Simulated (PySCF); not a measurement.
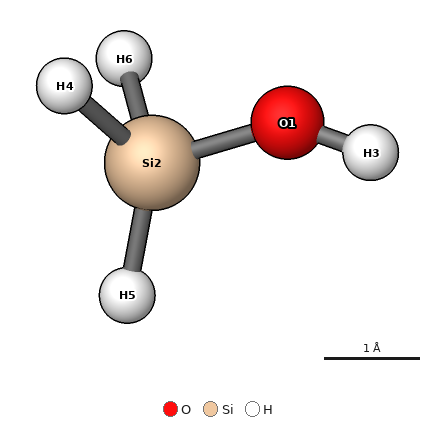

Figure 1. The input geometry (ball-and-stick view, seen at a tilt; atoms are numbered from 1 in the order of the input).

## Run report: SiH4O (charge +1), geometry relaxation

System: SiH4O, charge +1, multiplicity 2, SMILES [OH+][SiH3].
Method: PBE0-D3(BJ)/def2-SVP geometry optimisation, gas phase (PySCF 2.14.0).

### The program's output
```
step   0  E = -366.38664194  max force = 0.023885
step   1  E = -366.39078552  max force = 0.003272
step   2  E = -366.39127619  max force = 0.001936
step   3  E = -366.39136773  max force = 0.002192
step   4  E = -366.39140449  max force = 0.000482
step   5  E = -366.39140857  max force = 0.000208
optimisation converged
```

### Trajectory as extended XYZ (Å, eV, eV/Å), 6 frames, from step=0 to step=5
```
6
Properties=species:S:1:pos:R:3:forces:R:3 step=0 energy=-9969.88835
O     1.1452   -0.0661    0.0234    1.2282   0.3664   0.4319
Si   -0.4284   -0.0371   -0.0823   -0.6933  -0.4480  -0.4310
H     1.9440   -0.4920   -0.2921    0.3698  -0.3642  -0.2885
H    -0.8412    0.1213    1.3759   -0.2930   0.1683   0.5011
H    -1.0963   -0.9771   -0.9583   -0.3504  -0.2759  -0.2800
H    -0.7076    1.4596   -0.1536   -0.2613   0.5533   0.0664
6
Properties=species:S:1:pos:R:3:forces:R:3 step=1 energy=-9970.00110
O     1.2205   -0.0573    0.0448    0.1327   0.0145   0.0204
Si   -0.3865   -0.0457   -0.0868    0.0785   0.1491   0.1397
H     1.9325   -0.5824   -0.3597   -0.1527  -0.0074  -0.0158
H    -0.8909    0.1883    1.3900   -0.0033   0.0412  -0.1683
H    -1.0954   -0.9798   -0.9714   -0.0359  -0.0446  -0.0398
H    -0.7597    1.4896   -0.1029   -0.0193  -0.1528   0.0638
6
Properties=species:S:1:pos:R:3:forces:R:3 step=2 energy=-9970.01445
O     1.2494   -0.0495    0.0545   -0.0891  -0.0577  -0.0455
Si   -0.3617   -0.0386   -0.0798    0.0996   0.0315   0.0273
H     1.8875   -0.6289   -0.3966   -0.0273   0.0356   0.0271
H    -0.9101    0.2273    1.3701    0.0061   0.0317  -0.0669
H    -1.0684   -0.9796   -0.9678    0.0191   0.0269   0.0229
H    -0.7739    1.4819   -0.0662   -0.0084  -0.0680   0.0350
6
Properties=species:S:1:pos:R:3:forces:R:3 step=3 energy=-9970.01694
O     1.2547   -0.0611    0.0551   -0.1048   0.0011  -0.0150
Si   -0.3532   -0.0385   -0.0796    0.1127  -0.0391  -0.0221
H     1.8867   -0.6416   -0.4006    0.0022   0.0088   0.0141
H    -0.9164    0.2582    1.3557   -0.0035   0.0160  -0.0139
H    -1.0613   -0.9766   -0.9674   -0.0093   0.0184   0.0178
H    -0.7876    1.4723   -0.0486    0.0027  -0.0051   0.0191
6
Properties=species:S:1:pos:R:3:forces:R:3 step=4 energy=-9970.01794
O     1.2565   -0.0705    0.0519   -0.0248   0.0003   0.0098
Si   -0.3456   -0.0416   -0.0851    0.0229  -0.0158  -0.0187
H     1.8915   -0.6548   -0.3926    0.0180  -0.0036  -0.0005
H    -0.9279    0.2853    1.3354    0.0010   0.0048   0.0202
H    -1.0704   -0.9727   -0.9640   -0.0128   0.0013  -0.0055
H    -0.7813    1.4677   -0.0304   -0.0044   0.0131  -0.0054
6
Properties=species:S:1:pos:R:3:forces:R:3 step=5 energy=-9970.01805
O     1.2543   -0.0774    0.0552    0.0080   0.0017  -0.0003
Si   -0.3460   -0.0428   -0.0870   -0.0092  -0.0019  -0.0035
H     1.8958   -0.6579   -0.3850    0.0050  -0.0048   0.0005
H    -0.9219    0.2923    1.3353   -0.0057  -0.0007   0.0041
H    -1.0781   -0.9679   -0.9665   -0.0025  -0.0049  -0.0008
H    -0.7815    1.4672   -0.0365    0.0045   0.0107  -0.0001
```

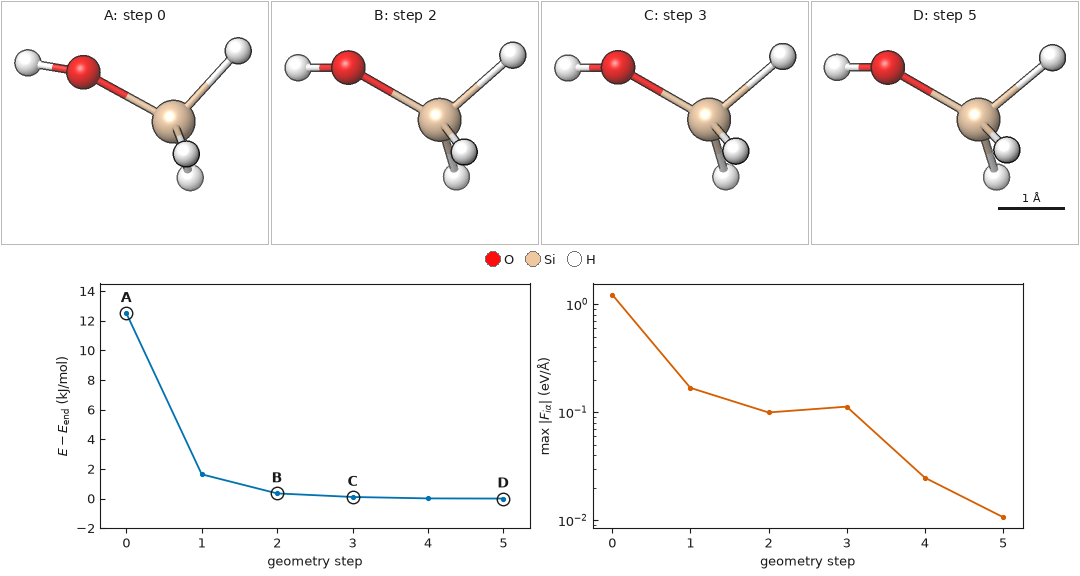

Figure 2. Frames of the relaxation (ball-and-stick view, seen at an oblique angle) above the curves, on which the letters mark them (steps are counted from 0).

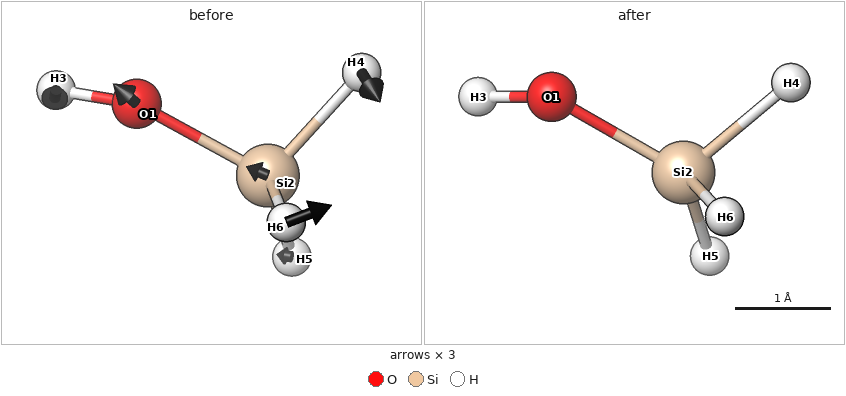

Figure 3. Before (left) and after (right) the relaxation, at one scale (ball-and-stick view, seen at an oblique angle). The black arrows give the displacements, magnified 3 times. After 5 geometry steps the energy has fallen by 12.5 kJ/mol. The largest force component goes from 1.2 to 0.011 eV/Å. The largest move after the best rigid fit is that of H6, 0.17 Å. Largest moves by element: H 0.17 Å, O 0.12 Å, Si 0.09 Å. Among the contacts that change: Si2–H4 1.524 → 1.571 Å, O1–Si2 1.577 → 1.607 Å, Si2–H5 1.448 → 1.471 Å, O1–H3 0.959 → 0.971 Å. Among the angles that change: Si2–O1–H3 144.8° → 129.1°, H4–Si2–H6 83.9° → 70.4°, O1–Si2–H4 102.0° → 106.8°. (Atoms are counted from 1 in the order of the input.)

The run was set up as follows.

### Input file
```
{"job": {"xc": "PBE0", "basis": "def2-SVP", "d3": "d3bj", "grid": 1, "kind": "geom"}, "charge": 1, "multiplicity": 2}
O      1.145216    -0.066140     0.023399
Si    -0.428346    -0.037066    -0.082259
H      1.944042    -0.491994    -0.292070
H     -0.841221     0.121314     1.375930
H     -1.096331    -0.977083    -0.958334
H     -0.707627     1.459569    -0.153612
```

The first line tells a small driver script what to run in PySCF; the rest is the geometry in Å.

Run as:
```bash
OMP_NUM_THREADS=1 python <driver script> task.json out
```

### Results in brief

| quantity | value |
| --- | --- |
| outcome | converged |
| total energy | −366.391409 hartree |
| ⟨S²⟩ | 0.759 |
| point group | Cs |
| hardware | 1 CPU thread, shared host |
| wall time | 5.9 s |
| peak memory | 0.31 GiB |

Hardware: one thread of Arm Neoverse V1. The machine was shared with other jobs.
